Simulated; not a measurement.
**OH (SMILES [OH]): USVWN5/3-21G**

Aim: the electronic atomisation energy of OH at USVWN5/3-21G, from 3 runs. 

The calculation is run with an electronic-structure code.

62 further runs of the same task are left out: 62 set aside as unsound or not needed.

### Step 1. Starting point

OH has 2 atoms, charge 0, and is taken as a doublet. SMILES: `[OH]`. Geometry: relaxed at GFN2-xTB.

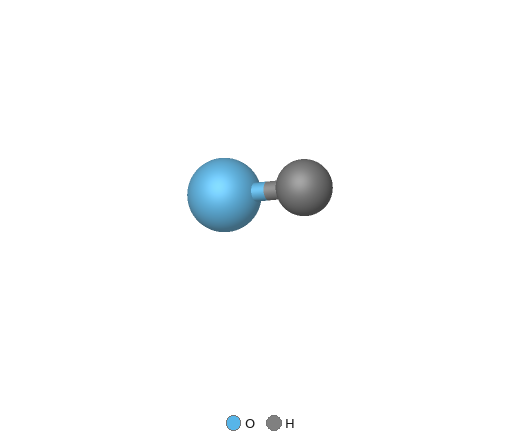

Viewed from a chosen angle; oxygen blue, hydrogen grey.

### Step 2. A single-point energy at USVWN5/3-21G

Contents of in.yaml:

```yaml
crystal:
  periodic: [false, false, false]
  atoms:
    - {symbol: O, position_ang: [0.411770, -0.131830, 0.212430]}
    - {symbol: H, position_ang: [-0.411770, 0.131830, -0.212430]}
basis:
  gaussian: {orbitals: 3-21G.json}
accuracy: high
hamiltonian: {xc: {name: SVWN5}}
magnetization: {spin_polarized: true, initial_magnetization: 1}
```

The basis set 3-21G is read from a file made from the Basis Set Exchange's data (not shown).

Run with:

```console
$ dft run in.yaml --threads 1 --pin off --max-ram 2610MiB --events-out events.jsonl --progress --plain --runs-dir runs
```

The program printed:

```text
Warning: RAYON_NUM_THREADS=1 ignored (pool sized by the plan → 1); use --threads N
Functional definition: SVWN5
  name "SVWN5"
  exchange = slater_x
  correlation = vwn5_c
150 factors; integrals over basis functions are off by at most 5.2e-9 eV
mean field evaluation 1: about -2032.5397 eV, gradient 1.8e1 eV
mean field evaluation 2: about -2031.9994 eV, gradient 2.2e1 eV
mean field evaluation 4: about -2033.5296 eV, gradient 1.5e0 eV
mean field evaluation 8: about -2033.5323 eV, gradient 1.4e0 eV
mean field evaluation 16: about -2033.5408 eV, gradient 7.3e-8 eV
mean field -2033.54079243 eV, -74.7312457383 hartree, gradient 7.3e-8 eV, S^2 0.751048; 1 other end points of the search recorded, 0 dependent functions left out
reference -2033.54079318 eV, -74.7312457658 hartree; 5, 4 occupied and 6, 7 virtual orbitals, 150 factors
Total energy: -2033.54079318 eV, -74.7312457658 hartree
```

Wall time 0.3 s (1 thread of Arm Neoverse V2, shared host).

### Step 3. The H atom, same level

Contents of input.yaml:

```yaml
crystal:
  periodic: [false, false, false]
  atoms:
    - {symbol: H, position_ang: [0.000000, 0.000000, 0.000000]}
basis:
  gaussian:
    orbitals: 3-21G.json
total_charge: 0
magnetization:
  spin_polarized: true
  initial_magnetization: 1
hamiltonian:
  xc: {name: SVWN5}
accuracy: high
```

The basis set 3-21G is read from a file made from the Basis Set Exchange's data (not shown).

Run the same way, it converges to -0.47288 Eh (log not shown).

### Step 4. The O atom

Contents of input.yaml:

```yaml
crystal:
  periodic: [false, false, false]
  atoms:
    - {symbol: O, position_ang: [0.000000, 0.000000, 0.000000]}
basis:
  gaussian: {orbitals: 3-21G.json}
magnetization: {spin_polarized: true, initial_magnetization: 2}
hamiltonian: {xc: {name: SVWN5}}
accuracy: high
```

The basis set 3-21G is read from a file made from the Basis Set Exchange's data (not shown).

Run the same way, it converges to -74.09048 Eh (log not shown).

### Step 5. What came out

Level: USVWN5/3-21G.

| quantity | value |
| --- | --- |
| molecule: total energy | -74.73125 Eh |
| molecule: ⟨S²⟩ | 0.751 |
| H atom: total energy | -0.47288 Eh |
| H atom: ⟨S²⟩ | 0.750 |
| O atom: total energy | -74.09048 Eh |
| O atom: ⟨S²⟩ | 2.001 |
| electronic atomisation energy | 4.568 eV |

What this shows: Taking the molecule apart into free atoms costs 4.57 eV (105 kcal/mol), before zero-point energy and without spin-orbit coupling. The basis has no polarisation functions, which makes bonds too weak.
